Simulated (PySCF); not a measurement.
Cu(PH3)(CN) (CH3CuNP).

Level of theory: PBE/def2-SVP (PySCF), at a geometry from GFN2-xTB. This is a single-reference result, which may miss multireference character in this system. No frequency check shows the geometry to be a minimum. GFN2-xTB bond lengths at metals and heavier atoms can be off by up to 0.1 Å and shapes distorted, which carries into these values.

The calculation's input:

```python
import numpy as np
from pyscf import gto, scf, dft
from pyscf.scf import atom_ks, atom_hf
from scipy.linalg import block_diag

def solve(mol, dm0=None, hcore=None):
    mf = (dft.UKS if mol.spin else dft.RKS)(mol, xc='pbe')
    mf.grids.level = 3
    mf = mf.density_fit(auxbasis='def2-universal-jkfit')
    mf.conv_tol, mf.max_cycle = 1e-8, 80
    if hcore is not None:
        mf.get_hcore = lambda *args: hcore
    mf.kernel(dm0)
    if not mf.converged:
        mf = mf.newton().run(mf.mo_coeff, mf.mo_occ, max_cycle=30)
    assert mf.converged, 'SCF not converged'
    return mf

mol = gto.M(atom='''
Cu    -0.16155     0.00398     0.00022
P      2.07596    -0.00430    -0.00010
H      2.78912    -0.86822     0.80554
H      2.78952     1.13078     0.34849
H      2.78922    -0.26454    -1.15416
C     -2.05743     0.00003    -0.00153
N     -3.21113    -0.00702     0.00064
''', basis='def2-svp', charge=0, spin=0, verbose=4)
mf = solve(mol)
out = dict(e0=mf.e_tot, dm0=mf.make_rdm1(), c=mf.mo_coeff, occ=mf.mo_occ, eps=mf.mo_energy)
for name, dq, spin in [('cation', 1, 1), ('anion', -1, 1)]:
    ion = mol.copy().set(charge=mol.charge + dq, spin=spin).build()
    mi = solve(ion)
    if spin and dq > 0 and mol.nao < 130:
        c, _, stable, _ = mi.stability(return_status=True)
        if not stable:
            mi = solve(ion, mi.make_rdm1(c, mi.mo_occ))
    print(name, 'vertical energy change / eV', (mi.e_tot - mf.e_tot) * 27.211386)
    out.update({'e_' + name: mi.e_tot, 'dm_' + name: mi.make_rdm1(), 's2_' + name: mi.spin_square()[0], 'eps_' + name: mi.mo_energy, 'occ_' + name: mi.mo_occ})
# spherically averaged free atoms, for the promolecule
atm = atom_ks.get_atm_nrks(mol, xc='pbe')
pro = block_diag(*[(atm[a[0]][2] * atm[a[0]][3]) @ atm[a[0]][2].T for a in mol._atom])
np.savez('result.npz', pro=pro, **out)
```

Command:

```sh
OMP_NUM_THREADS=1 python input.py
```

The run took 4.7 min on 1 thread of Intel(R) Xeon(R) Processor @ 2.50GHz (Skylake/Cascade Lake) (shared host), peak memory 0.47 GiB.

Partitions, critical points and surface values were worked out afterwards from this run's density.

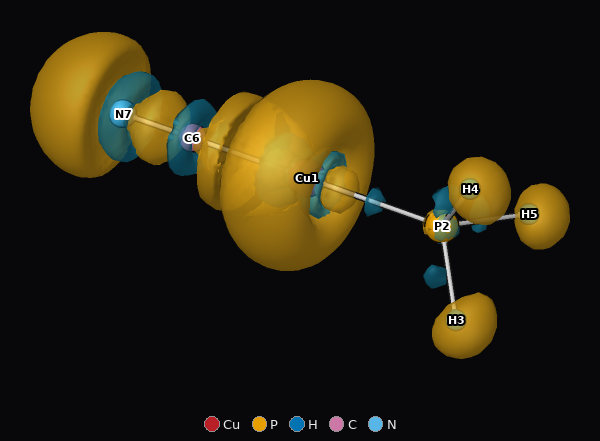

Fukui function f⁻ = ρ(N) − ρ(N−1) at fixed geometry, surfaces at ±0.02 e/Å³ (yellow positive, teal negative).

**On which atoms does the density change most on removal of an electron?**

f⁻ (Hirshfeld-condensed) is largest on Cu1 (0.38) and N7 (0.26); the vertical ionisation energy is 9.30 eV. Condensed values hint at sites of electrophilic attack but needn't mark the atom that reacts. Orbital relaxation makes it negative in places (0.18 e in all).
